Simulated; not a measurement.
**Ti2C(OH)2 MXene monolayer in a perpendicular field**

Aim: how the Ti2C(OH)2 MXene monolayer screens a field along its normal, and what the field does to its bands. A positive field points along +c.

Main program and level: unnamed code; plane-wave DFT, PBE-D3(BJ), built-in PAW (set soft_1); PAW set soft_1, in the first sound run; inputs show where later runs differ.

## 1. The starting structure

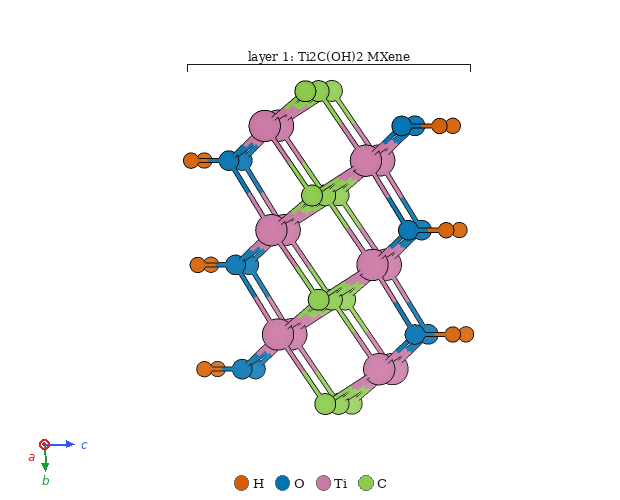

Start, viewed from the side, with the c axis across the page; hydrogen orange, oxygen blue, titanium pink, carbon green. 2×3×1 cells are drawn. Some periodic images of atoms are drawn too.

The cell holds 7 atoms: 2 H, 2 O, 2 Ti and 1 C. Its edges and angles: a = 3.100 Å, b = 3.100 Å, c = 44.203 Å, α = 90.0°, β = 90.0°, γ = 120.0°. Vacuum lies along c.

## 2. Relaxing the slab

The starting cell is a guess, so the in-plane lattice and the atoms are relaxed first, with the slab cut off from its images along the normal.

Input file input.yaml:

```yaml
crystal:
  lattice:
    - [3.10024, 0.0, 0.0]
    - [-1.55012, 2.6848865978, 0.0]
    - [0.0, 0.0, 44.2030602264]
  atoms:
    - { symbol: H, position: [0.3333333333, 0.6666666667, 0.4253099198] }
    - { symbol: O, position: [0.3333333333, 0.6666666667, 0.4474803306] }
    - { symbol: Ti, position: [0.6666666667, 0.3333333333, 0.4723260765] }
    - { symbol: C, position: [0.0, 0.0, 0.5] }
    - { symbol: Ti, position: [0.3333333333, 0.6666666667, 0.5276739235] }
    - { symbol: O, position: [0.6666666667, 0.3333333333, 0.5525196694] }
    - { symbol: H, position: [0.6666666667, 0.3333333333, 0.5746900802] }
  periodic: [true, true, false]
kpoints:
  mp_grid: { grid: [12, 12, 1] }
hamiltonian:
  xc: pbe
  dispersion: d3bj
  pseudopotentials: { kind: paw, paw: { folder: soft_1 } }
scf:
  occupations: { method: fermi_dirac, width: 0.05 }
  convergence: { dr2_threshold: 1.0e-09 }
relax:
  f_tol: 0.004
  max_steps: 90
  cell: {}
output:
  write_potential: true
  write_density: true
  volumetric_format: npy
```

Started as:

```
dft run input.yaml --threads 4 --pin off --max-ram 6144MiB --backend cpu --events-out ev --progress --plain --runs-dir out
```

Numbers of over 12 decimals in the logs are rounded to 6 here.

Output:

```text
Warning: relax.cell: scf.convergence.dr2_threshold = 1e-9 eV is looser than the 2.53934526032e-10 eV advised for a relaxation that steers and ends on the stress (1e-10 eV for each atom of the cell: 7, times the square of relax.cell.stress_2d_tol = 0.05 N/m over 16.6 Å (the atoms' height at the walk's start and 5 Å past either face), 3.011e-2 GPa, over a crystal's default 0.05). What an SCF threshold leaves in a stress goes as its square root, and in the free energy as the threshold itself, and one threshold admits the most on a small cell: [figures from the program's tests cut] Set scf.convergence.dr2_threshold to 2.53934526032e-10 eV or tighter. [rest of the remark cut]
Engine: dft, aarch64-unknown-linux-gnu
Pseudopotentials: kind: paw
Pseudopotential: H, paw, valence charge 1, recommended cutoff 420 eV (normal), soft_1/H.paw
Pseudopotential: O, paw, valence charge 6, recommended cutoff 420 eV (normal), soft_1/O.paw
Pseudopotential: Ti, paw, valence charge 12, recommended cutoff 420 eV (normal), soft_1/Ti.paw
Pseudopotential: C, paw, valence charge 4, recommended cutoff 420 eV (normal), soft_1/C.paw
Functional definition: PBE
  parameter kappa = 0.804
  parameter beta = 0.066725
  exchange = pbe_x(kappa = kappa, mu = beta*pi^2/3)
  correlation = pbe_c(beta = beta)
Crystal: 7 atoms, lattice volume = 367.937 Å³
Basis set: ecut = 420 eV, 7143 PW (Γ), exchange–correlation on 48×48×600 points (8 copies of the dense FFT grid, shifted against one another)
Bands: 28, of which v1, the nominal top of the filled ones, is band 21 counted from 1 (20 counted from 0)
Symmetry: 12 space group operations
Space group: P-3m1 (ITA 164), of the structure as read, at distance tolerance 7.2e-5 Å
k-points: 19 of 144
Non-local potential: H, projectors of the file, l = 0: 2, l = 1: 1
Non-local potential: O, projectors of the file, l = 0: 2, l = 1: 2, l = 2: 1
Non-local potential: Ti, projectors of the file, l = 0: 3, l = 1: 2, l = 2: 3, l = 3: 1
Non-local potential: C, projectors of the file, l = 0: 2, l = 1: 2, l = 2: 1
PAW form: soft (Blöchl's): semilocal exchange-correlation on the pseudo side does not see the compensation charge
PAW one-centre angular grid: H, 110 points (default); XC on 64 Gauss nodes
PAW one-centre angular grid: O, 110 points (default); XC on 64 Gauss nodes
PAW one-centre angular grid: Ti, 590 points (default); XC on 64 Gauss nodes
PAW one-centre angular grid: C, 110 points (default); XC on 64 Gauss nodes
Initial density: superposition of atomic densities (neutral atoms: chi_scale 0, normalization atom)
Initial wavefunctions: pseudopotential atomic-orbital guess
Functional: x = pbe(κ = 0.804, μ = 0.219515), c = pbe(β = 0.066725)
SCF iter   1: F=—  HF=-6430.971691 eV  |F-HF|=—  |Δ(HF+E_count)|=         —  Δρ=7.37e-2  dr2=3.37e1  ethr=3.10e-3  ⟨swp⟩=12.1  Hψ=3804  notcnv=0
preconditioner: auto → LDOS  [metal: Δε(μ)=0.079 eV  Ē_g=9.634 eV  σ=0.050 eV  W_gap=0.34  n_scr=26 (ndim 8)  ℏωp=9.1 eV  f_vac=0.789  D(μ)=2.12/eV (n_scr^D=14)  β→1.0]
SCF iter   2: F=—  HF=-6458.179057 eV  |F-HF|=—  |Δ(HF+E_count)|=    2.72e1  Δρ=1.36e-1  dr2=3.68e3  ethr=3.10e-3  ⟨swp⟩=21.1  Hψ=7523  notcnv=0  defer=24  recentre
SCF iter   3: F=—  HF=-6426.645641 eV  |F-HF|=—  |Δ(HF+E_count)|=    3.15e1  Δρ=4.33e-2  dr2=1.54e1  ethr=3.10e-3  ⟨swp⟩=13.6  Hψ=4787  notcnv=0  defer=15
SCF iter   4: F=—  HF=-6423.930782 eV  |F-HF|=—  |Δ(HF+E_count)|=    2.71e0  Δρ=1.26e-2  dr2=3.81e0  ethr=3.10e-3  ⟨swp⟩=7.4  Hψ=1927  notcnv=0  defer=19
SCF iter   5: F=—  HF=-6424.180681 eV  |F-HF|=—  |Δ(HF+E_count)|=   2.50e-1  Δρ=5.19e-3  dr2=2.46e0  ethr=3.10e-3  ⟨swp⟩=6.8  Hψ=1495  notcnv=0  defer=33
SCF iter   6: F=—  HF=-6424.011126 eV  |F-HF|=—  |Δ(HF+E_count)|=   1.70e-1  Δρ=2.74e-3  dr2=2.10e0  ethr=3.10e-3  ⟨swp⟩=3.1  Hψ=734  notcnv=0  defer=28
SCF iter   7: F=—  HF=-6423.767692 eV  |F-HF|=—  |Δ(HF+E_count)|=   2.43e-1  Δρ=2.20e-3  dr2=1.71e0  ethr=3.10e-3  ⟨swp⟩=3.6  Hψ=856  notcnv=0  defer=29
SCF iter   8: F=—  HF=-6423.369435 eV  |F-HF|=—  |Δ(HF+E_count)|=   3.98e-1  Δρ=1.79e-3  dr2=1.22e0  ethr=3.10e-3  ⟨swp⟩=3.5  Hψ=699  notcnv=0  defer=23
SCF iter   9: F=—  HF=-6423.235010 eV  |F-HF|=—  |Δ(HF+E_count)|=   1.34e-1  Δρ=1.42e-3  dr2=9.79e-1  ethr=2.90e-3  ⟨swp⟩=3.0  Hψ=672  notcnv=0  defer=14
SCF iter  10: F=—  HF=-6423.095582 eV  |F-HF|=—  |Δ(HF+E_count)|=   1.39e-1  Δρ=1.59e-3  dr2=6.08e-1  ethr=2.33e-3  ⟨swp⟩=3.9  Hψ=764  notcnv=0  defer=19
SCF iter  11: F=—  HF=-6422.790585 eV  |F-HF|=—  |Δ(HF+E_count)|=   3.05e-1  Δρ=3.37e-3  dr2=5.18e-1  ethr=1.45e-3  ⟨swp⟩=4.5  Hψ=920  notcnv=0  defer=20
SCF iter  12: F=—  HF=-6422.855195 eV  |F-HF|=—  |Δ(HF+E_count)|=   6.46e-2  Δρ=5.86e-3  dr2=1.34e0  ethr=1.23e-3  ⟨swp⟩=7.2  Hψ=1292  notcnv=0  defer=13  recentre
SCF iter  13: F=—  HF=-6422.641415 eV  |F-HF|=—  |Δ(HF+E_count)|=   2.14e-1  Δρ=1.95e-3  dr2=1.84e-1  ethr=1.23e-3  ⟨swp⟩=5.9  Hψ=1296  notcnv=0  defer=29
SCF iter  14: F=—  HF=-6422.609926 eV  |F-HF|=—  |Δ(HF+E_count)|=   3.15e-2  Δρ=4.42e-4  dr2=2.77e-3  ethr=4.39e-4  ⟨swp⟩=3.9  Hψ=822  notcnv=0  defer=15
SCF iter  15: F=—  HF=-6422.611802 eV  |F-HF|=—  |Δ(HF+E_count)|=   1.88e-3  Δρ=4.11e-4  dr2=2.18e-3  ethr=6.60e-6  ⟨swp⟩=4.1  Hψ=1125  notcnv=0  defer=12
SCF iter  16: F=—  HF=-6422.611859 eV  |F-HF|=—  |Δ(HF+E_count)|=   5.72e-5  Δρ=2.77e-4  dr2=3.97e-3  ethr=5.19e-6  ⟨swp⟩=2.0  Hψ=620  notcnv=0  defer=11
SCF iter  17: F=—  HF=-6422.611669 eV  |F-HF|=—  |Δ(HF+E_count)|=   1.90e-4  Δρ=1.01e-4  dr2=3.88e-5  ethr=5.19e-6  ⟨swp⟩=1.7  Hψ=560  notcnv=0  defer=11
SCF iter  18: F=—  HF=-6422.611662 eV  |F-HF|=—  |Δ(HF+E_count)|=   7.24e-6  Δρ=1.79e-4  dr2=1.04e-3  ethr=9.25e-8  ⟨swp⟩=3.8  Hψ=1186  notcnv=0  defer=11
SCF iter  19: F=—  HF=-6422.611605 eV  |F-HF|=—  |Δ(HF+E_count)|=   5.71e-5  Δρ=4.24e-5  dr2=8.88e-5  ethr=9.25e-8  ⟨swp⟩=3.4  Hψ=915  notcnv=0  defer=11
SCF iter  20: F=—  HF=-6422.611603 eV  |F-HF|=—  |Δ(HF+E_count)|=   1.36e-6  Δρ=1.03e-5  dr2=2.05e-6  ethr=9.25e-8  ⟨swp⟩=1.6  Hψ=577  notcnv=0  defer=11
SCF iter  21: F=—  HF=-6422.611577 eV  |F-HF|=—  |Δ(HF+E_count)|=   2.64e-5  Δρ=1.28e-6  dr2=1.43e-8  ethr=4.89e-9  ⟨swp⟩=2.9  Hψ=802  notcnv=0  defer=11
SCF iter  22: F=—  HF=-6422.611577 eV  |F-HF|=—  |Δ(HF+E_count)|=   2.44e-8  Δρ=7.05e-7  dr2=5.71e-9  ethr=3.40e-11  ⟨swp⟩=3.9  Hψ=1218  notcnv=0  defer=11
SCF iter  23: F=-6422.611577 eV  HF=-6422.611577 eV  |F-HF|=2.09e-10  |Δ(HF+E_count)|=   2.28e-9  Δρ=2.58e-7  dr2=2.07e-10  ethr=2.38e-12  ⟨swp⟩=10.6  Hψ=4087  notcnv=0
SCF 1 converged in 23 iterations: F = -6422.611577 eV  dr2 = 2.07e-10
[...]
relax step   3: F+E_penalty+E_count = -6423.07187799 eV  Δ(F+E_penalty+E_count) = -1.062e-2 eV  max|allowed force component| = 1.256e-1 eV/Å  Δτ_max = 0.0516 Å  P = +0.362 N/m  Ω = 351.624 Å³  energy of the carried Pulay correction = +7.776e-3 eV  fix = [c, alpha, beta]  reactions: c +0.000 N/m  (11 SCF iters, accepted)
[...]
relax step   4: F+E_penalty+E_count = -6423.07385940 eV  Δ(F+E_penalty+E_count) = -1.981e-3 eV  max|allowed force component| = 3.132e-2 eV/Å  Δτ_max = 0.0185 Å  P = +0.163 N/m  Ω = 353.336 Å³  energy of the carried Pulay correction = +6.944e-3 eV  fix = [c, alpha, beta]  reactions: c +0.000 N/m  (10 SCF iters, accepted)
[...]
relax step   5: F+E_penalty+E_count = -6423.07375916 eV  Δ(F+E_penalty+E_count) = +1.002e-4 eV  max|allowed force component| = 5.794e-3 eV/Å  Δτ_max = 0.0010 Å  P = +0.046 N/m  Ω = 353.674 Å³  energy of the carried Pulay correction = +6.780e-3 eV  fix = [c, alpha, beta]  reactions: c +0.000 N/m  (7 SCF iters, accepted)
[...]
relax step   6: F+E_penalty+E_count = -6423.07372248 eV  Δ(F+E_penalty+E_count) = +3.668e-5 eV  max|allowed force component| = 2.056e-3 eV/Å  Δτ_max = 0.0002 Å  P = +0.008 N/m  Ω = 353.761 Å³  energy of the carried Pulay correction = +6.737e-3 eV  fix = [c, alpha, beta]  reactions: c +0.000 N/m  (7 SCF iters, accepted)
[...]
relax step   7: F+E_penalty+E_count = -6423.06806817 eV  Δ(F+E_penalty+E_count) = +5.654e-3 eV  max|allowed force component| = 9.344e-4 eV/Å  Δτ_max = 0.0000 Å  P = -0.108 N/m  Ω = 353.761 Å³  fix = [c, alpha, beta]  reactions: c -0.000 N/m  stress off target by 1.08e-1 N/m on what of the cell is left free  SCF on the basis re-selected at this cell (its energy is not comparable with the rows above)  (6 SCF iters)
[...]
relax step   8: F+E_penalty+E_count = -6423.06823944 eV  Δ(F+E_penalty+E_count) = -1.713e-4 eV  max|allowed force component| = 4.832e-4 eV/Å  Δτ_max = 0.0008 Å  P = -0.006 N/m  Ω = 353.463 Å³  energy of the carried Pulay correction = +1.467e-4 eV  fix = [c, alpha, beta]  reactions: c -0.000 N/m  (6 SCF iters, accepted)
iter 1 solved again at ethr=4.02e-7 eV; its pass at ethr=3.10e-3 eV (dr2=1.69e-4 eV) is discarded
SCF iter   1: F=—  HF=-6423.068102 eV  |F-HF|=—  |Δ(HF+E_count)|=         —  Δρ=2.66e-6  dr2=8.65e-8  ethr=4.02e-7  ⟨swp⟩=5.4  Hψ=5163  notcnv=0
eigensolver tolerance schedule: the retry pair's looser diagonalisation over-reported the residual by 1950.29 of it (diagonalisation noise at 0.34 of the residual, at the tolerance the schedule requests for it); recorded, not acted on — ethr = c·dr2/N_el stays at c = 1.0e-1
preconditioner: auto → LDOS  [metal: Δε(μ)=0.048 eV  Ē_g=10.156 eV  σ=0.050 eV  W_gap=0.23  n_scr=26 (ndim 8)  ℏωp=10.1 eV  f_vac=0.799  D(μ)=2.07/eV (n_scr^D=14)  β→1.0]
SCF iter   2: F=—  HF=-6423.068141 eV  |F-HF|=—  |Δ(HF+E_count)|=   3.87e-5  Δρ=3.43e-6  dr2=1.08e-7  ethr=2.06e-10  ⟨swp⟩=4.5  Hψ=1573  notcnv=0
SCF iter   3: F=—  HF=-6423.068141 eV  |F-HF|=—  |Δ(HF+E_count)|=   7.58e-9  Δρ=1.01e-6  dr2=2.62e-8  ethr=2.06e-10  ⟨swp⟩=1.9  Hψ=710  notcnv=0
SCF iter   4: F=—  HF=-6423.068141 eV  |F-HF|=—  |Δ(HF+E_count)|=  3.42e-10  Δρ=9.20e-7  dr2=1.22e-8  ethr=6.24e-11  ⟨swp⟩=1.5  Hψ=583  notcnv=0
SCF iter   5: F=—  HF=-6423.068141 eV  |F-HF|=—  |Δ(HF+E_count)|=  7.19e-10  Δρ=3.83e-7  dr2=2.20e-9  ethr=2.89e-11  ⟨swp⟩=1.8  Hψ=615  notcnv=0
SCF iter   6: F=-6423.068141 eV  HF=-6423.068141 eV  |F-HF|=4.46e-11  |Δ(HF+E_count)|=  9.46e-11  Δρ=6.37e-8  dr2=1.57e-10  ethr=2.38e-12  ⟨swp⟩=14.3  Hψ=3822  notcnv=0
SCF 9 converged in 6 iterations: F = -6423.068141 eV  dr2 = 1.57e-10
relax step   9: F+E_penalty+E_count = -6423.06814121 eV  Δ(F+E_penalty+E_count) = +9.823e-5 eV  max|allowed force component| = 4.702e-4 eV/Å  Δτ_max = 0.0000 Å  P = -0.008 N/m  Ω = 353.463 Å³  fix = [c, alpha, beta]  reactions: c -0.000 N/m  stress off target by 7.73e-3 N/m on what of the cell is left free  SCF on the basis re-selected at this cell (its energy is not comparable with the rows above)  (6 SCF iters)
basis re-selected at this cell: Δ(F+E_penalty+E_count) = +9.823e-5 eV, ΔP = -0.002 N/m vs the last step (what re-selecting the basis moved, of the pressure what is left beyond the Pulay correction that the steps carried, after the strain that the cell walked since its last selection, with what the two solves' SCF thresholds leave and, on support functions, any second-order correction that the steps lacked; it is no m [...]
WARN: The output density's exchange-correlation potential varies sharply where the density is thin. Do not read a vacuum level from v_tot or v_xc, or from such a field of the output density. On a cell that repeats whose density bears no net charge and no dipole along the vacuum's axis use v_es (v_loc + v_h of the components); under efield.dipole_correction with no amplitude use v_es + v_field, which holds any externa [...]
SCF converged after 6 iterations
Free energy (F): -6423.068141 eV
Harris-Foulkes:  -6423.068141 eV  (|F-HF|=4.46e-11)
Internal energy: -6423.050186 eV  (E = F + TS)
E sigma→0 (E₀):  -6423.059164 eV
Entropy (-TS):   -0.017955 eV (-2.565 meV/atom)
Fermi energy:    -1.991879 eV
--- Per-component energies (eV) ---
  E_band       = -935.921487
  E_kinetic    = 1016.050569
  E_local      = -182378.434119  (includes V_loc(G=0)·N_el)
  E_nonlocal   = 250.293901
  E_hartree    = 90587.700952
  E_xc         = -442.328778
  E_vxc        = -557.367664  (∫ρ·V_xc dr)
  E_paw        = -2510.392457  (= ΣΔE_a)
  E_vpaw       = -441.870630  (= ΣTr[D̂ρ^β])
  E_aug_tail   = -0.000637  (compensation charges beyond the density's cutoff)
  E_ewald      = 87055.386885
  E_disp       = -1.326502  (pairwise vdW)
  E_smearing   = -0.017955  (= −TS)
  E_closure    = -0.000000  (closes the sum)
  Σ components = -6423.068141   (vs F -6423.068141, Δ=0.00e0)
--- Forces (eV/Å), atoms counted from 1 ---
  atom   1  H      0.00000000     0.00000000     0.00011662
  atom   2  O      0.00000000     0.00000000    -0.00046808
  atom   3  Ti     0.00000000    -0.00000000     0.00047023
  atom   4  C     -0.00000000     0.00000000     0.00000000
  atom   5  Ti     0.00000000     0.00000000    -0.00047023
  atom   6  O      0.00000000    -0.00000000     0.00046808
  atom   7  H      0.00000000    -0.00000000    -0.00011662
  max |Σ_I F_I| component: 3.82e-17 eV/Å
--- 2D stress c σ (N/m, compression-positive) ---
       -0.007728       0.000000      -0.000000
        0.000000      -0.007728      -0.000000
       -0.000000      -0.000000      -0.000000
  P = ½ c Tr σ = -0.0077 N/m
--- Band table (eV; the first three rows and the last of 19) ---
  k-point 0: bands = [... 17 lower, -6.2951, -4.2387, -4.2387, -2.2977, -2.0058, -1.9580, -1.9580, -1.8184, ... 3 higher]
  k-point 1: bands = [... 17 lower, -6.1124, -4.5987, -4.3441, -2.2277, -2.0777, -1.9151, -1.8149, -1.6193, ... 3 higher]
  k-point 2: bands = [... 17 lower, -5.8780, -5.3339, -4.5517, -2.5526, -1.8509, -1.6528, -1.4648, -1.1614, ... 3 higher]
  k-point 18: bands = [... 17 lower, -6.3579, -6.3579, -5.4122, -1.3025, -0.9721, -0.9721, -0.0474, -0.0474, ... 3 higher]
  the weakly bound empty levels are not read free of the cell's end (no_gap_told)
--- Relaxed structure (7 steps of the walk, 7 accepted, 2 SCFs on fresh bases) ---
  F+E_penalty+E_count = -6423.06814121 eV   max|allowed force component| = 4.702e-4 eV/Å   (the final SCF, on the basis selected at the relaxed cell)
  cell:  # Å, volume = 353.4627 Å³
    - [3.038647, 0, 0]
    - [-1.519324, 2.631546, 0]
    - [0, 0, 44.2030602264]
  atoms:
    - { symbol: H, position: [0.333333, 0.666667, 0.423285] }
    - { symbol: O, position: [0.333333, 0.666667, 0.445284] }
    - { symbol: Ti, position: [0.666667, 0.333333, 0.473954] }
    - { symbol: C, position: [0, 0, 0.500000] }
    - { symbol: Ti, position: [0.333333, 0.666667, 0.526046] }
    - { symbol: O, position: [0.666667, 0.333333, 0.554716] }
    - { symbol: H, position: [0.666667, 0.333333, 0.576715] }
```

Elapsed: 39 s, on 4 threads of Arm Neoverse V1, shared host; peak memory 0.79 GiB.

The steps of the relaxation:

```tsv
step	energy less that of the first step (eV)	largest force component (eV/Å)	volume (Å³)
1	0.0000	3.2501	367.94
2	-0.4497	0.5976	355.27
3	-0.4603	0.1256	351.62
4	-0.4623	0.0313	353.34
5	-0.4622	0.0058	353.67
6	-0.4621	0.0021	353.76
7*	-0.4565	0.0009	353.76
8	-0.4567	0.0005	353.46
9*	-0.4566	0.0005	353.46
```

Relaxation steps marked * repeat the geometry before them on a plane-wave basis chosen anew for their cell, so energy and pressure can jump there.

Forces are held to the 12 operations that the run works with; a distortion that breaks them can't arise in this run.

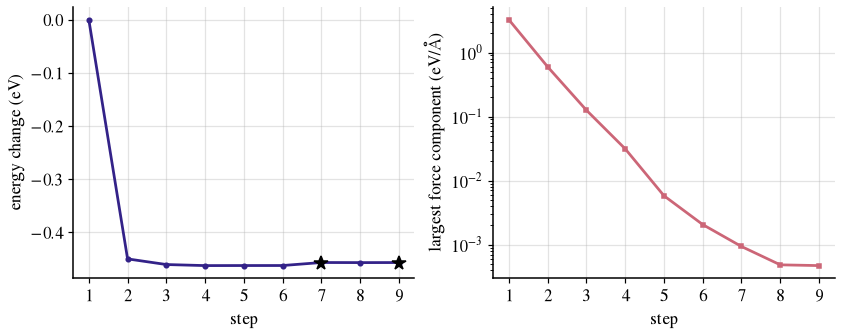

Energy and largest force along the relaxation. Stars mark steps on a basis chosen anew.

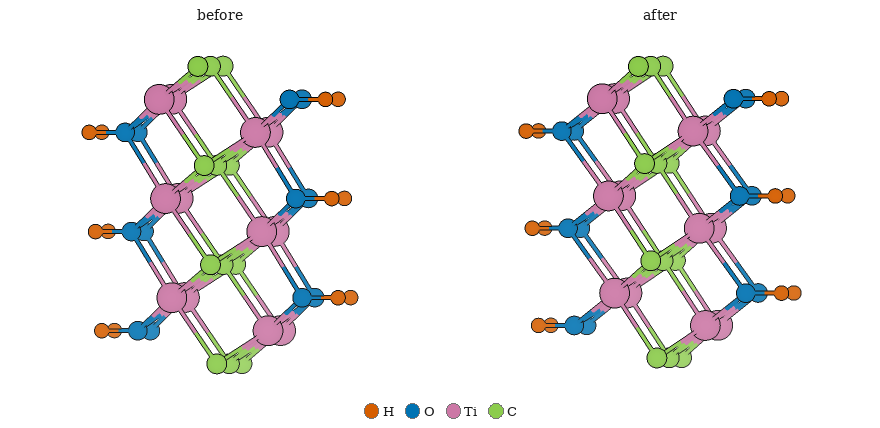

Before and after, at one scale.

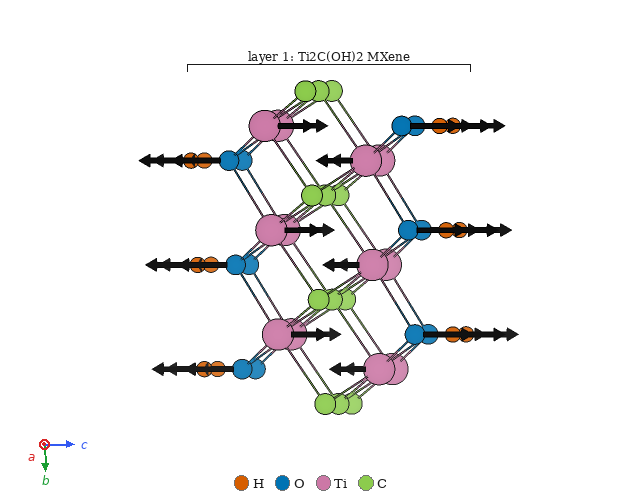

Displacements in the relaxation, exaggerated, measured against the changing cell; the longest in the cell stands for 0.10 Å. 2×3×1 cells are drawn. Some periodic images of atoms are drawn too.

```tsv
cell as run	before	after	change
a (Å)	3.100	3.039	-2.0 %
b (Å)	3.100	3.039	-2.0 %
```

The atoms that moved most (Å, along periodic axes as changes of fractional coordinates times the final cell, across vacuum about the mean position):

```tsv
atom	dx	dy	dz	length
O2	0.000	0.000	-0.097	0.097
O6	0.000	0.000	0.097	0.097
H1	0.000	0.000	-0.090	0.090
H7	0.000	0.000	0.090	0.090
Ti3	0.000	0.000	0.072	0.072
Ti5	0.000	0.000	-0.072	0.072
```

The relaxed structure:

```cif
data_structure
_symmetry_space_group_name_H-M 'P 1'
_symmetry_Int_Tables_number 1
_cell_length_a 3.0386
_cell_length_b 3.0386
_cell_length_c 44.2031
_cell_angle_alpha 90.000
_cell_angle_beta 90.000
_cell_angle_gamma 120.000
_cell_volume 353.46
loop_
_atom_site_label
_atom_site_type_symbol
_atom_site_fract_x
_atom_site_fract_y
_atom_site_fract_z
_atom_site_occupancy
H1 H 0.33333 0.66667 0.42328 1
O2 O 0.33333 0.66667 0.44528 1
Ti3 Ti 0.66667 0.33333 0.47395 1
C4 C 0.00000 0.00000 0.50000 1
Ti5 Ti 0.33333 0.66667 0.52605 1
O6 O 0.66667 0.33333 0.55472 1
H7 H 0.66667 0.33333 0.57672 1
```

Numbers from this step:

| Quantity | Value |
| --- | --- |
| energy at zero smearing | -6423.0592 eV |

The lattice constant a goes from 3.100 to 3.039 Å.

[end of part 1 of 5]

[Logs are printed without paths, hosts, clocks, repeated set-up lines and the standing remarks that a program may print on its own settings, such as how far it seeks lower states.]

[Hosts, paths, dates, database ids (printed as entryN), source tags and the programs' standing remarks are cut or masked in the printed files.]

[Maps of the electrostatic potential energy from the program leave out the sawtooth potential of an applied field or a dipole correction, so their vacuum need not be flat; planar profiles and work functions include it.]
